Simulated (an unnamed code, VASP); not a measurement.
**NaCa2HO2 (NaH (2) / CaO (4)): VASP beside the unnamed code**

Aim: how closely do two programs agree when they are given the same cell, functional and k mesh? The structure shown is the end of the unnamed-code relaxation below.

Main program and level: unnamed code; plane waves, with VASP 6.6.1 beside it; single point at LDA.

## (1) The structure

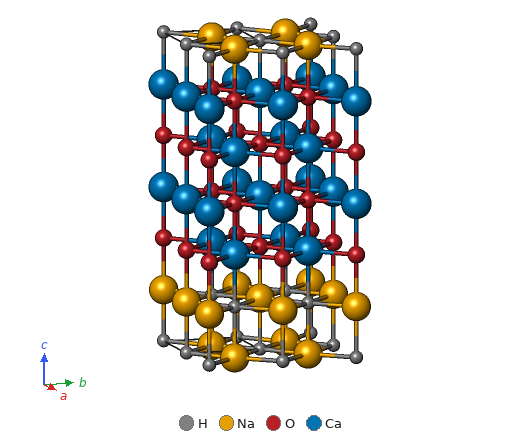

Start, viewed from the side, with the c axis up; hydrogen grey, sodium orange, oxygen red, calcium blue. 2×2×1 cells are drawn. Some periodic images of atoms are drawn too.

The cell holds 12 atoms: 2 H, 2 Na, 4 O and 4 Ca. Cell: a = 3.422 Å, b = 3.422 Å, c = 13.916 Å, α = 90.0°, β = 90.0°, γ = 90.0°. It derives from  (NaH/CaO). The structure's axis is c.

## (2) the unnamed code: relaxation, LDA

The unnamed code runs on its default PAW (the set named soft_2) files.

This run makes the geometry at which the two programs are then compared.

input.yaml reads:

```yaml
crystal:
  lattice:
    - [3.422, 0.0, 0.0]
    - [0.0, 3.422, 0.0]
    - [0.0, 0.0, 13.9155475695]
  atoms:
    - { symbol: H, position: [0.0, 0.0, 0.0] }
    - { symbol: Na, position: [0.5, 0.5, 0.0] }
    - { symbol: H, position: [0.5, 0.5, 0.1659985106] }
    - { symbol: Na, position: [0.0, 0.0, 0.1659985106] }
    - { symbol: O, position: [0.0, 0.0, 0.3324981382] }
    - { symbol: Ca, position: [0.5, 0.5, 0.3324981382] }
    - { symbol: O, position: [0.5, 0.5, 0.4994988829] }
    - { symbol: Ca, position: [0.0, 0.0, 0.4994988829] }
    - { symbol: O, position: [0.0, 0.0, 0.6664996276] }
    - { symbol: Ca, position: [0.5, 0.5, 0.6664996276] }
    - { symbol: O, position: [0.5, 0.5, 0.8335003724] }
    - { symbol: Ca, position: [0.0, 0.0, 0.8335003724] }
kpoints:
  mp_grid: { grid: [8, 8, 2] }
scf:
  occupations: { method: fixed }
  max_iter: 120
hamiltonian:
  xc: lda
output:
  eigenvalues: false
  forces: true
relax:
  f_tol: 0.02
  max_steps: 40
```

On the command line:

```console
> dft run input.yaml --threads 4 --pin off --max-ram 10240MiB --backend cpu --events-out ev --progress --plain --runs-dir out
```

Numbers of over 12 decimals in the logs are rounded to 6 here.

Output:

```text
settings of this run that can trade accuracy for cost: output.eigenvalues: false. Do not mix this run's numbers with those of runs without the same settings; the input reference describes each key
Engine: dft, aarch64-unknown-linux-gnu
Pseudopotentials: kind: paw
Pseudopotential: H, paw, valence charge 1, recommended cutoff 420 eV (normal), H.paw
Pseudopotential: Na, paw, valence charge 9, recommended cutoff 420 eV (normal), Na.paw
Pseudopotential: O, paw, valence charge 6, recommended cutoff 420 eV (normal), O.paw
Pseudopotential: Ca, paw, valence charge 10, recommended cutoff 420 eV (normal), Ca.paw
Functional definition: SPW92
  exchange = slater_x
  correlation = pw_c
Crystal: 12 atoms, lattice volume = 162.952 Å³
Basis set: ecut = 420 eV, 3195 PW (Γ)
Bands: 54, of which v1, the nominal top of the filled ones, is band 42 counted from 1 (41 counted from 0)
Symmetry: 16 space group operations
Space group: P4/nmm (ITA 129), of the structure as read, at distance tolerance 5.5e-5 Å
k-points: 30 of 128
Non-local potential: H, projectors of the file, l = 0: 2, l = 1: 1
Non-local potential: Na, projectors of the file, l = 0: 3, l = 1: 2, l = 2: 1
Non-local potential: O, projectors of the file, l = 0: 2, l = 1: 2, l = 2: 1
Non-local potential: Ca, projectors of the file, l = 0: 3, l = 1: 2, l = 2: 2
PAW form: soft (Blöchl's): semilocal exchange-correlation on the pseudo side does not see the compensation charge
PAW frozen core: Na, regenerated for the run's functional, and the local potential with it (the file was generated under x = pbe(κ = 0.804, μ = 0.219515), c = pbe(β = 0.066725))
PAW frozen core: O, regenerated for the run's functional, and the local potential with it (the file was generated under x = pbe(κ = 0.804, μ = 0.219515), c = pbe(β = 0.066725))
PAW frozen core: Ca, regenerated for the run's functional, and the local potential with it (the file was generated under x = pbe(κ = 0.804, μ = 0.219515), c = pbe(β = 0.066725))
PAW one-centre angular grid: H, 110 points (default); XC on 64 Gauss nodes
PAW one-centre angular grid: Na, 110 points (default); XC on 64 Gauss nodes
PAW one-centre angular grid: O, 110 points (default); XC on 64 Gauss nodes
PAW one-centre angular grid: Ca, 110 points (default); XC on 64 Gauss nodes
Initial density: superposition of atomic densities (neutral atoms: chi_scale 0, normalization atom), corrected by the library's trained network
Initial wavefunctions: pseudopotential atomic-orbital guess
Functional: x = slater, c = lda
SCF iter   1: F=—  HF=-12291.573254 eV  |F-HF|=—  |Δ(HF+E_count)|=         —  Δρ=1.52e-2  dr2=4.13e-1  ethr=1.77e-3  ⟨swp⟩=5.3  Hψ=6142  notcnv=0  defer=271
preconditioner: auto → Resta (q_TF=auto, 2.443 Å⁻¹)  ε∞=2.8  [insulator: Δε(μ)=2.911 eV  Ē_g=18.187 eV  n_scr=38 (ndim 8)  ℏωp=24.7 eV  f_vac=0.006  ε∞_Penn≈2.8]
SCF iter   2: F=—  HF=-12291.470533 eV  |F-HF|=—  |Δ(HF+E_count)|=   1.03e-1  Δρ=6.84e-3  dr2=6.40e-2  ethr=4.91e-4  ⟨swp⟩=2.3  Hψ=2412  notcnv=0  defer=290
SCF iter   3: F=—  HF=-12291.454571 eV  |F-HF|=—  |Δ(HF+E_count)|=   1.60e-2  Δρ=2.61e-3  dr2=1.36e-2  ethr=7.62e-5  ⟨swp⟩=2.5  Hψ=2055  notcnv=0  defer=210
automatic band count: iteration 3 solves 51 bands in place of 54: the levels show a gap, and the empty bands left out lie too high to hold charge; the band table lists the bands solved (type scf.n_extra_bands for more)
SCF iter   4: F=—  HF=-12291.451191 eV  |F-HF|=—  |Δ(HF+E_count)|=   3.38e-3  Δρ=1.20e-3  dr2=3.08e-3  ethr=1.62e-5  ⟨swp⟩=2.2  Hψ=1981  notcnv=0  defer=210
SCF iter   5: F=—  HF=-12291.450289 eV  |F-HF|=—  |Δ(HF+E_count)|=   9.01e-4  Δρ=4.44e-4  dr2=3.54e-4  ethr=3.67e-6  ⟨swp⟩=2.5  Hψ=1938  notcnv=0  defer=180
automatic band count: iteration 5 solves 50 bands in place of 51: the levels show a gap, and the empty bands left out lie too high to hold charge; the band table lists the bands solved (type scf.n_extra_bands for more)
SCF iter   6: F=—  HF=-12291.450202 eV  |F-HF|=—  |Δ(HF+E_count)|=   8.73e-5  Δρ=1.06e-4  dr2=1.89e-5  ethr=4.21e-7  ⟨swp⟩=2.0  Hψ=1960  notcnv=0  defer=180
SCF iter   7: F=-12291.450200 eV  HF=-12291.450200 eV  |F-HF|=6.91e-9  |Δ(HF+E_count)|=   1.79e-6  Δρ=2.55e-5  dr2=8.92e-7  ethr=1.19e-8  ⟨swp⟩=3.9  Hψ=4278  notcnv=0
SCF 1 converged in 7 iterations: F = -12291.450200 eV  dr2 = 8.92e-7
  greatest PAW one-centre occupation: 0.999 electrons in one spin orbital (limit 2), on the Na atom at site 3 (counted from 0), in its partial waves of l = 0
relax step   1: F+E_penalty+E_count = -12291.45020021 eV  Δ(F+E_penalty+E_count) = +0.000e0 eV  max|allowed force component| = 1.859e-1 eV/Å  Δτ_max = 0.0000 Å  (7 SCF iters, dr2 threshold 1.00e-5 eV, accepted)
[...]
relax step   2: F+E_penalty+E_count = -12291.43494326 eV  Δ(F+E_penalty+E_count) = +1.526e-2 eV  max|allowed force component| = 2.880e-1 eV/Å  Δτ_max = 0.1001 Å  (6 SCF iters, dr2 threshold 2.16e-6 eV, rejected (line search))
[...]
relax step   3: F+E_penalty+E_count = -12291.45965396 eV  Δ(F+E_penalty+E_count) = -9.454e-3 eV  max|allowed force component| = 9.468e-2 eV/Å  Δτ_max = 0.0262 Å  (7 SCF iters, accepted)
[...]
relax step   4: F+E_penalty+E_count = -12291.45991873 eV  Δ(F+E_penalty+E_count) = -2.648e-4 eV  max|allowed force component| = 7.672e-2 eV/Å  Δτ_max = 0.0169 Å  (5 SCF iters, dr2 threshold 5.60e-7 eV, accepted)
[...]
relax step   5: F+E_penalty+E_count = -12291.46098667 eV  Δ(F+E_penalty+E_count) = -1.068e-3 eV  max|allowed force component| = 3.673e-3 eV/Å  Δτ_max = 0.0053 Å  (5 SCF iters, dr2 threshold 1.53e-6 eV, accepted)
[...]
relax step   6: F+E_penalty+E_count = -12291.46098669 eV  Δ(F+E_penalty+E_count) = -2.278e-8 eV  max|allowed force component| = 3.650e-3 eV/Å  Δτ_max = 0.0000 Å  (2 SCF iters, accepted)
SCF converged after 2 iterations
Free energy (F): -12291.460987 eV
Harris-Foulkes:  -12291.460987 eV  (|F-HF|=2.06e-8)
Internal energy: -12291.460987 eV  (E = F + TS)
E sigma→0 (E₀):  -12291.460987 eV
Fermi energy:    5.373407 eV
--- Per-component energies (eV) ---
  E_band       = -904.549975
  E_kinetic    = 2083.539729
  E_local      = -7454.475995  (includes V_loc(G=0)·N_el)
  E_nonlocal   = 703.377704
  E_hartree    = 2719.906546
  E_xc         = -932.617407
  E_vxc        = -1185.526956  (∫ρ·V_xc dr)
  E_paw        = -4342.753304  (= ΣΔE_a)
  E_vpaw       = -491.285334  (= ΣTr[D̂ρ^β])
  E_aug_tail   = 0.007750  (compensation charges beyond the density's cutoff)
  E_ewald      = -5070.248138
  E_core_change = 1.802129  (= ΣΔE_core)
  E_smearing   = -0.000000  (= −TS)
  E_closure    = -0.000000  (closes the sum)
  Σ components = -12291.460987   (vs F -12291.460987, Δ=0.00e0)
--- Forces (eV/Å), atoms counted from 1 ---
  atom   1  H      0.00000000     0.00000000     0.00069841
  atom   2  Na    -0.00000000     0.00000000    -0.00312864
  atom   3  H      0.00000000     0.00000000    -0.00069841
  atom   4  Na    -0.00000000     0.00000000     0.00312864
  atom   5  O      0.00000000     0.00000000    -0.00066930
  atom   6  Ca     0.00000000     0.00000000    -0.00274820
  atom   7  O      0.00000000     0.00000000    -0.00229175
  atom   8  Ca    -0.00000000    -0.00000000     0.00364955
  atom   9  O      0.00000000     0.00000000     0.00229175
  atom  10  Ca     0.00000000     0.00000000    -0.00364955
  atom  11  O      0.00000000     0.00000000     0.00066930
  atom  12  Ca     0.00000000     0.00000000     0.00274820
  max |Σ_I F_I| component: 2.33e-25 eV/Å
--- Relaxed structure (6 steps of the walk, 5 accepted, 0 SCFs on fresh bases) ---
  F+E_penalty+E_count = -12291.46098669 eV   max|allowed force component| = 3.650e-3 eV/Å
  atoms:
    - { symbol: H, position: [0, 0, 0.00176149] }
    - { symbol: Na, position: [0.5, 0.5, -0.000678761] }
    - { symbol: H, position: [0.5, 0.5, 0.164237] }
    - { symbol: Na, position: [0, 0, 0.166677] }
    - { symbol: O, position: [0, 0, 0.334380] }
    - { symbol: Ca, position: [0.5, 0.5, 0.334188] }
    - { symbol: O, position: [0.5, 0.5, 0.499121] }
    - { symbol: Ca, position: [0, 0, 0.499455] }
    - { symbol: O, position: [0, 0, 0.666877] }
    - { symbol: Ca, position: [0.5, 0.5, 0.666543] }
    - { symbol: O, position: [0.5, 0.5, 0.831619] }
    - { symbol: Ca, position: [0, 0, 0.831811] }
settings of this run that can trade accuracy for cost: output.eigenvalues: false. Do not mix this run's numbers with those of runs without the same settings; the input reference describes each key
```

The job ended after 13 s (4 threads of Arm Neoverse V1, shared host; peak memory 0.58 GiB).

## (3) VASP: single point, LDA

The same cell, functional (in two slightly different forms) and mesh now go to VASP, with its own data sets and cutoff.

Lines of VASP's logs that name or quote its potential files are left out.

INCAR reads:

```
SYSTEM = NaCa2HO2
PREC = Accurate
ENCUT = 520
EDIFF = 1E-06
NELM = 100
ISMEAR = 0
SIGMA = 0.01
LREAL = .FALSE.
ALGO = Normal
GGA = CA
NBANDS = 52
LORBIT = 11
LWAVE = .FALSE.
LCHARG = .FALSE.
KPAR = 4
ISIF = 2
```

POSCAR reads:

```
NaCa2HO2
1.0
    3.4220000000      0.0000000000      0.0000000000
    0.0000000000      3.4220000000      0.0000000000
    0.0000000000      0.0000000000     13.9155475695
H Na O Ca
2 2 4 4
Direct
    0.0000000000      0.0000000000      0.0017614923
    0.5000000000      0.5000000000      0.1642370183
    0.5000000000      0.5000000000      0.9993212393
    0.0000000000      0.0000000000      0.1666772713
    0.0000000000      0.0000000000      0.3343798094
    0.5000000000      0.5000000000      0.4991211823
    0.0000000000      0.0000000000      0.6668773283
    0.5000000000      0.5000000000      0.8316187012
    0.5000000000      0.5000000000      0.3341875228
    0.0000000000      0.0000000000      0.4994551761
    0.5000000000      0.5000000000      0.6665433345
    0.0000000000      0.0000000000      0.8318109877
```

KPOINTS reads:

```
Automatic mesh
0
Gamma
8 8 2
0 0 0
```

PAW data sets: H, Na_pv, O and Ca_sv (LDA family, release 64).

On the command line:

```console
> mpirun -np 4 vasp_std
```

Output:

```text
[banner, memory and clock lines left out]
running    4 mpi-ranks, on    1 nodes
 distrk:  each k-point on    1 cores,    4 groups
 distr:  one band on    1 cores,    1 groups

 POSCAR found type information on POSCAR H NaO Ca
 POSCAR found :  4 types and      12 ions
 LDA part: xc-table for (Slater(with rela. corr.)+CA(PZ))
 , standard interpolation
 POSCAR, INCAR and KPOINTS ok, starting setup
 FFT: planning ... GRIDC
 FFT: planning ... GRID_SOFT
 FFT: planning ... GRID
 WAVECAR not read
 entering main loop
       N       E                     dE             d eps       ncg     rms          rms(c)
DAV:   1     0.991093846003E+03    0.99109E+03   -0.39350E+04  3120   0.164E+03
DAV:   2     0.472142182805E+02   -0.94388E+03   -0.89444E+03  3376   0.495E+02
DAV:   3    -0.689287049147E+02   -0.11614E+03   -0.11458E+03  4328   0.164E+02
DAV:   4    -0.751317568775E+02   -0.62031E+01   -0.61713E+01  4384   0.395E+01
DAV:   5    -0.756701948072E+02   -0.53844E+00   -0.53769E+00  5832   0.847E+00    0.177E+01
DAV:   6    -0.678880030914E+02    0.77822E+01   -0.41169E+01  4544   0.296E+01    0.773E+00
DAV:   7    -0.675799150673E+02    0.30809E+00   -0.52091E+00  4152   0.101E+01    0.394E+00
DAV:   8    -0.673132806755E+02    0.26663E+00   -0.88697E-01  4312   0.465E+00    0.112E+00
DAV:   9    -0.672726890216E+02    0.40592E-01   -0.19481E-01  4640   0.214E+00    0.359E-01
DAV:  10    -0.672677912393E+02    0.48978E-02   -0.30417E-02  4440   0.787E-01    0.136E-01
DAV:  11    -0.672666585790E+02    0.11327E-02   -0.49569E-03  5056   0.427E-01    0.109E-01
DAV:  12    -0.672664772154E+02    0.18136E-03   -0.28620E-03  4000   0.214E-01    0.596E-02
DAV:  13    -0.672663325980E+02    0.14462E-03   -0.63951E-04  4760   0.150E-01    0.161E-02
DAV:  14    -0.672663405796E+02   -0.79816E-05   -0.14956E-04  4160   0.589E-02    0.122E-02
DAV:  15    -0.672663410422E+02   -0.46255E-06   -0.15573E-05  4144   0.184E-02    0.804E-03
DAV:  16    -0.672663401921E+02    0.85010E-06   -0.62709E-06  3272   0.114E-02
   1 F= -.67266340E+02 E0= -.67266340E+02  d E =-.517799E-38
```

Hardware: 4 MPI ranks of Intel Xeon Platinum 8488C (Sapphire Rapids), shared host.

(Part 1 of 2 ends here.)

[Lines on the potential files, build, host, timing and source positions are cut from VASP's logs without a mark.]

[Logs are printed without paths, hosts, clocks, repeated set-up lines and the standing remarks that a program may print on its own settings, such as how far it seeks lower states.]

[Hosts, paths, dates, database ids (printed as entryN), source tags and the programs' standing remarks are cut or masked in the printed files.]
